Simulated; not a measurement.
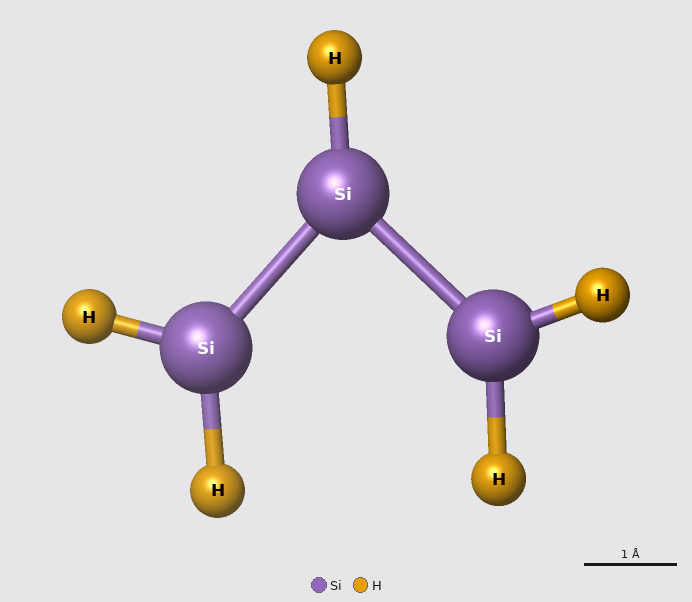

The picture shows the input geometry.

Input:

```yaml
crystal:
  periodic: [false, false, false]
  atoms:
    - {symbol: Si, position_ang: [-1.147531, 0.815053, -0.815914]}
    - {symbol: Si, position_ang: [0.441957, 0.948803, 0.815134]}
    - {symbol: Si, position_ang: [0.922414, -1.254699, 0.470990]}
    - {symbol: H, position_ang: [-1.761150, -0.370926, -1.655143]}
    - {symbol: H, position_ang: [-1.743172, 1.948078, -1.166755]}
    - {symbol: H, position_ang: [1.062668, 2.065104, 1.611724]}
    - {symbol: H, position_ang: [1.958330, -1.753025, 1.134527]}
    - {symbol: H, position_ang: [0.266485, -2.398387, -0.394564]}
basis:
  gaussian: {orbitals: def2-SVP}
total_charge: 1
hamiltonian: {xc: pbe, dispersion: d4}
relax: {f_tol: 0.03, max_steps: 250}
```

It was started with:

```sh
dft run in.yaml --threads 2 --pin off --events-out ev --progress --plain --max-ram 4352MiB
```

What the program printed (its end):

```
878 factors; their error is unknown
mean field -23684.79705879 eV, -870.4002377783 hartree, gradient 1.1e-5 eV, S^2 0.000000; 1 other end points of the search recorded, 0 dependent functions left out
the calculation of the forces begins
reference -23684.79709441 eV, -870.4002390877 hartree; 23, 23 occupied and 56, 56 virtual orbitals, 878 factors
Total energy: -23684.99674742 eV, -870.4075762003 hartree
Atom 0 at    -1.231893     0.952373    -0.872014 Å, force     0.001727     0.003321    -0.003349 eV/Å
Atom 1 at     0.259718     0.728774     0.754320 Å, force    -0.001277    -0.002542    -0.002097 eV/Å
Atom 2 at     1.053051    -1.332332     0.548599 Å, force     0.004947     0.000238    -0.001491 eV/Å
Atom 3 at    -1.723901    -0.295925    -1.532192 Å, force     0.000403     0.005897     0.004903 eV/Å
Atom 4 at    -1.845444     2.245485    -1.303047 Å, force     0.003665    -0.008363     0.002419 eV/Å
Atom 5 at     0.955145     1.854027     1.445463 Å, force    -0.004143    -0.005379    -0.001964 eV/Å
Atom 6 at     2.262008    -1.861481     1.250603 Å, force    -0.007758     0.002980    -0.004620 eV/Å
Atom 7 at     0.271318    -2.290920    -0.291733 Å, force     0.002435     0.003848     0.006198 eV/Å
Dipole moment:    -0.027954    -0.096445    -0.110139 e Å
```

Timing: the run behind this (8 atoms in its input) took 9 s of wall time on 2 threads of Arm Neoverse V2. The host was shared with other jobs. The program was a development build.
